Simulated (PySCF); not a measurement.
# C$_{4}$H$_{9}$FO$_{2}$Si$_{2}$ (SMILES CO[C@H]1C=C(F)[SiH2][SiH2]O1): what the fields show

Input

```
{"job": {"kind": "nmr", "xc": "PBE0", "basis": "pcSseg-1"}, "charge": 0, "multiplicity": 1}
C      1.999278    -1.254142     0.120069
O      0.847376    -0.849498    -0.590658
C      0.824137     0.511467    -0.924488
C     -0.247134     0.682621    -1.966448
C     -1.487235     0.296985    -1.698377
F     -2.434603     0.463910    -2.653809
Si    -2.040184    -0.342488     0.007057
Si    -0.562466     0.877546     1.300578
O      0.586470     1.296807     0.201818
H      2.888021    -1.176140    -0.515637
H      2.146388    -0.648506     1.018030
H      1.835928    -2.292851     0.398255
H      1.802049     0.826375    -1.323783
H      0.039413     1.103471    -2.918516
H     -3.468132    -0.006697     0.096788
H     -1.912196    -1.803297    -0.009452
H      0.071723     0.112160     2.386193
H     -0.897593     2.208593     1.795963
```

Command:

```sh
OMP_NUM_THREADS=1 python probes_run.py task.json out
```

Geometry: GFN2-xTB.

Method: PBE0/pcSseg-1, SCF density, gas phase, non-relativistic (PySCF).

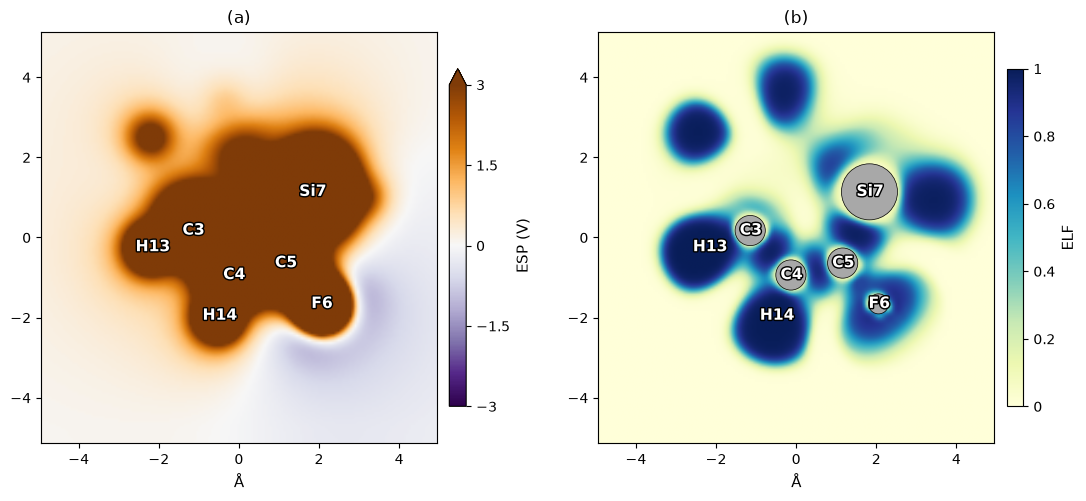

Figure 1. (a) electrostatic potential; (b) ELF on the plane of atoms C3, C4 and H14. Grey discs cover the atomic cores in the ELF map.

What do the fields say about this system?

Answer.
- Atoms in the plane: C, F, Si and H.
- C–C (1.33 Å): the ELF peaks at about 0.90 between the atoms; a short, multiple covalent bond.
- C–F (1.36 Å): the ELF peaks at about 0.80 between the atoms; a shared but strongly polarised pair.
- C–Si (1.90 Å): the ELF peaks at about 1 between the atoms: localised, covalent bonding.
- C–H (1.08 Å): the ELF climbs to about 1 towards the hydrogen, as it does in any bond to H (an ordinary covalent bond to hydrogen).
- The ELF also peaks beside F6, away from the bonds: lone-pair regions.
- In this plane, outside the dense part of the molecule, the potential is most negative (−1.0 V) near F6.

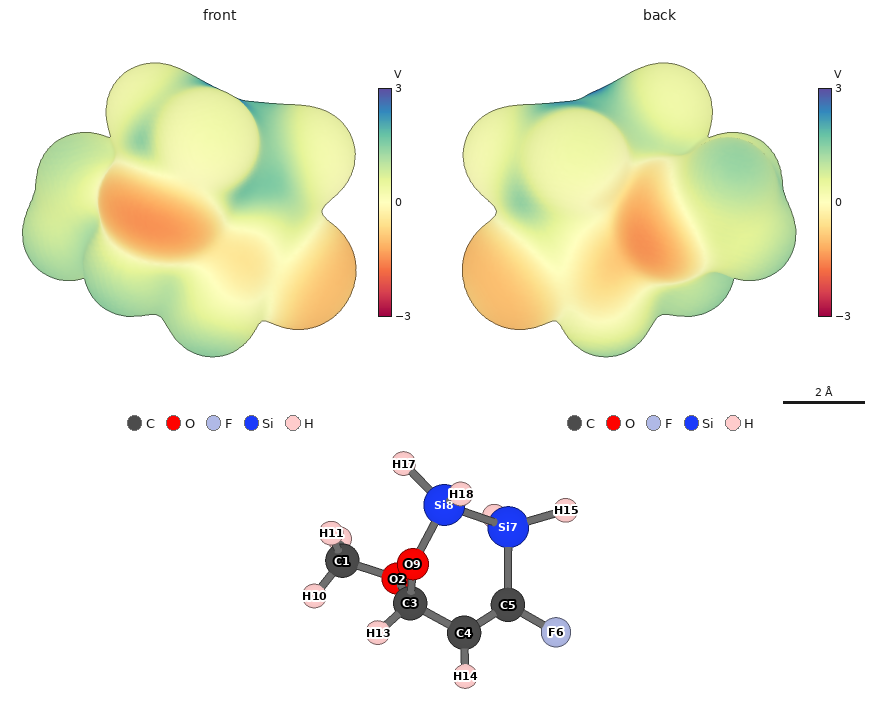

Figure 2. The electrostatic potential painted on the density surface at 0.004 e/bohr³, seen from the front and from behind; red is negative and blue positive. The bare structure is drawn below in the same view.

Where is the surface potential most negative and most positive?

Answer. The most negative region (about −1.4 V) lies over O2 and O9, the most positive (about +2.3 V) over Si8.

Cost: the PBE0/pcSseg-1 NMR shielding run behind this (18 atoms in its input) took 94 s of wall time on one thread of Arm Neoverse N1, with a peak memory of 1 GiB. The host was shared with other jobs, which can slow a run.
